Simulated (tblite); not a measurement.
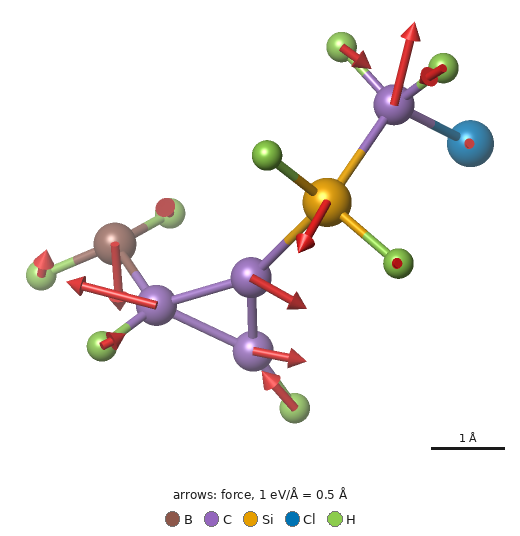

Starting geometry of C₄H₈BClSi with the computed forces as red arrows. The picture is a ball-and-stick view, seen from a free direction.

Theory: tblite, GFN2-xTB geometry optimisation, gas phase. 

Is this structure relaxed? If not, where do the atoms go?

Answer. It isn't relaxed: the largest force vector, on a C atom, is 2.64 eV/Å. The final displacements have little in common with the starting forces (cosine between the two patterns 0.11). The atom that moves furthest after the best rigid fit is an H atom (1.16 Å). By element the largest moves are H 1.16 Å, B 0.57 Å, Cl 0.56 Å, C 0.49 Å, Si 0.27 Å. Near-neighbour distances that change, for instance: C–C 1.493 → 1.567 Å, C–Si 1.843 → 1.914 Å, C–H 1.136 → 1.087 Å, C–H 1.110 → 1.061 Å. Bond angles that change, for instance: C–C–Si 143.9° → 157.6°, C–C–Si 152.7° → 138.9°, H–B–H 112.1° → 120.2°. Among other motions, torsion angles change about C–Si by about 40°. Over 163 geometry steps the energy falls by 0.673 eV.

The GFN2-xTB geometry optimisation behind this (15 atoms in its input) took 1.9 s of wall time on one thread of Arm Neoverse N1, with a peak memory of 0.18 GiB. The host was shared, so the time is rough.
